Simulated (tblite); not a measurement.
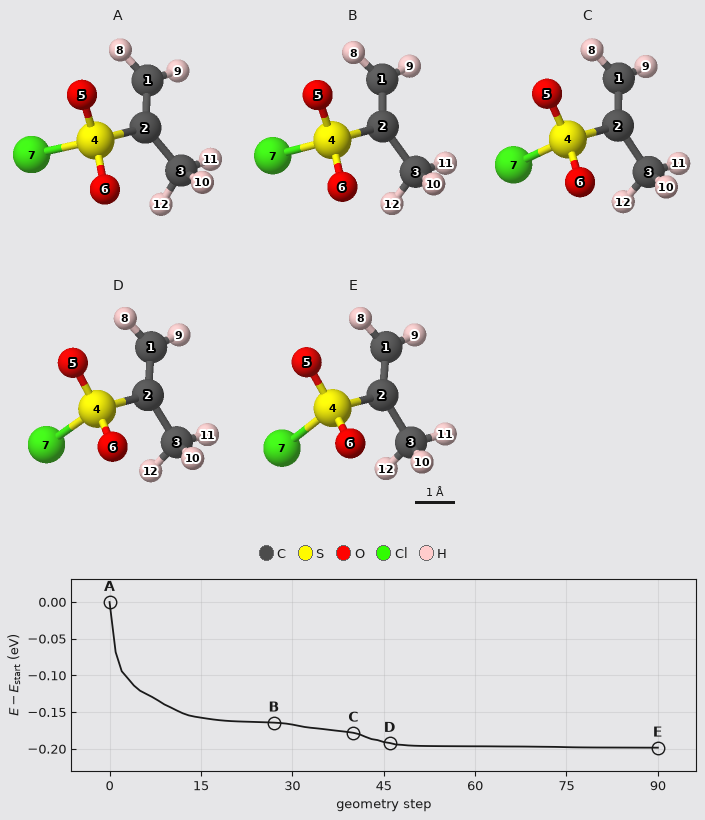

Frames of a relaxation of C3H5ClO2S, marked on the history of the run. The picture is a ball-and-stick view, seen from a free direction.

The calculation used GFN2-xTB geometry optimisation, gas phase in tblite 0.8.0. 

### What happens along the run?

The energy falls by 0.198 eV in 90 geometry steps. The atom that moves furthest after the best rigid fit is Cl7 (0.73 Å). By element the largest moves are Cl 0.73 Å, O 0.60 Å, H 0.48 Å, C 0.17 Å, S 0.08 Å. Some distances before and after: C2–S4 1.751 → 1.793 Å, S4–O6 1.457 → 1.427 Å, C1–C2 1.343 → 1.313 Å, S4–O5 1.439 → 1.427 Å. Among the angles between lasting bonds that change: C1–C2–C3 124.9° → 132.7°, C3–C2–S4 116.9° → 111.2°, C2–S4–Cl7 105.3° → 100.0°. Groups turn about C2–S4 by about 30°. From step 0 to 27: Cl7 moves most (0.20 Å), energy −0.164 eV. From step 27 to 40: Cl7 moves most (0.28 Å), energy −0.014 eV. From step 40 to 46: Cl7 moves most (0.28 Å), energy −0.014 eV. From step 46 to 90: H10 moves most (0.17 Å), energy −0.006 eV.

| step | E − E(0), eV |
| --- | --- |
| 0 | 0.0000 |
| 1 | -0.0682 |
| 2 | -0.0942 |
| 3 | -0.1039 |
| 4 | -0.1137 |
| 5 | -0.1207 |
| 6 | -0.1250 |
| 7 | -0.1293 |
| 8 | -0.1342 |
| 9 | -0.1394 |
| 10 | -0.1433 |
| 14 | -0.1561 |
| 18 | -0.1609 |
| 23 | -0.1631 |
| 27 | -0.1642 |
| 31 | -0.1685 |
| 35 | -0.1729 |
| 39 | -0.1768 |
| 44 | -0.1880 |
| 48 | -0.1945 |
| 52 | -0.1960 |
| 56 | -0.1963 |
| 61 | -0.1964 |
| 65 | -0.1967 |
| 69 | -0.1969 |
| 73 | -0.1972 |
| 77 | -0.1979 |
| 82 | -0.1981 |
| 86 | -0.1982 |
| 90 | -0.1983 |

Timing: the GFN2-xTB geometry optimisation behind this (12 atoms in its input) took 0.55 s of wall time on one thread of Arm Neoverse V1, with a peak memory of 0.18 GiB. The host was shared with other jobs, which can slow a run.
